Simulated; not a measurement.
# States layer by layer in 1T-PbI₂ bilayer

The density of states of 1T-PbI₂ bilayer, projected onto the atoms of each layer (PBE-D3(BJ), 18 × 18 k-points in the plane). Symbols along the top name the layers, the dashed line is the valence edge. The brightest or darkest 1 % of values share one colour.

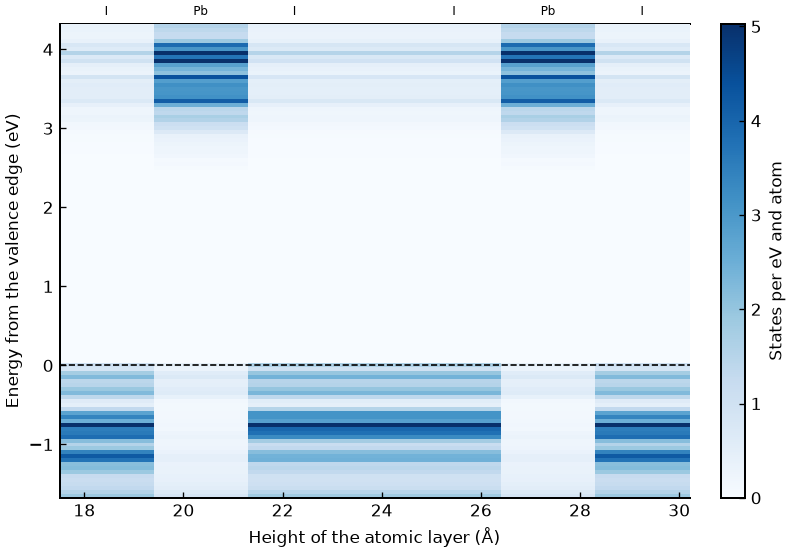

On this mesh of k-points the gap is 2.45 eV, and no layer has states in it. In the top 1 eV of the valence band the I layers at 18.4, 22.2, 25.5 and 29.3 Å have the most states per atom (2.28 per eV), in the lowest 1 eV of the conduction band the Pb layers at 20.4 and 27.4 Å (0.99). Spin–orbit coupling is left out.

Unless a measurement is named, the values are calculated.

Run time: 3.9 min on 4 threads of Arm Neoverse N1, shared host (SCF, bands and DOS, PBE-D3(BJ), PbI2, 6 atoms, k-mesh 18×18×1, cutoff 420 eV).
